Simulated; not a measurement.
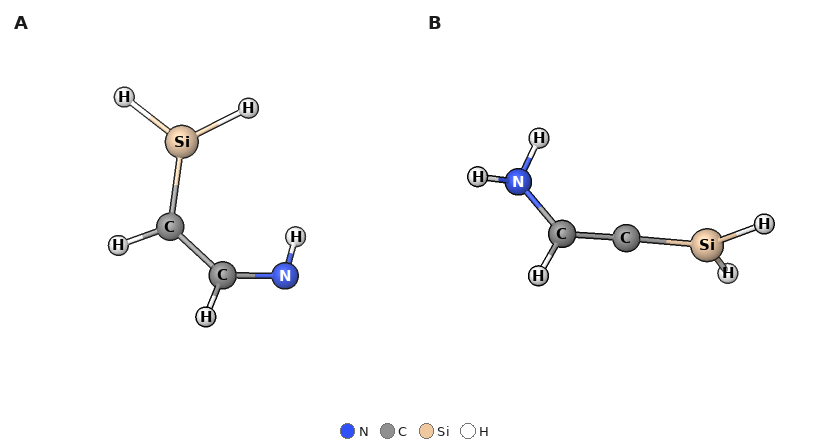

2 stationary structures of one formula. Geometries: PBE0-D4/def2-TZVP. Electronic energies: B3LYP-D4/def2-TZVPP, without zero-point energy. No frequency run is at hand to confirm each as a minimum. Each is one conformer, not always the lowest.

Question: Rank them by energy, lowest first.

Answer: A is lowest; B lies 6.4 kcal/mol above it.

Give E(B) − E(A) in kcal/mol at these levels too: B3LYP-D4/def2-TZVPP; PBE0-D4/def2-TZVP; PBE0-D4/def2-TZVPP; ωB97M-V/def2-TZVPP; r2SCAN-D4/def2-TZVPP; PBE-D4/def2-TZVPP; RHF-CCSD(T) (frozen core)/def2-TZVPP.

```csv
level,E(B) − E(A) (kcal/mol)
B3LYP-D4/def2-TZVPP,+6.4
PBE0-D4/def2-TZVP,+6.1
PBE0-D4/def2-TZVPP,+5.8
ωB97M-V/def2-TZVPP,+6.8
r2SCAN-D4/def2-TZVPP,+5.3
PBE-D4/def2-TZVPP,+5.6
RHF-CCSD(T) (frozen core)/def2-TZVPP,+8.8
```

Time and hardware: 14 timed runs behind this (inputs of 9 atoms) took 2.2 to 90 s of wall time each (median 4.9 s), on 2 threads of Arm Neoverse V2. The hosts were shared, and the program was a development build.
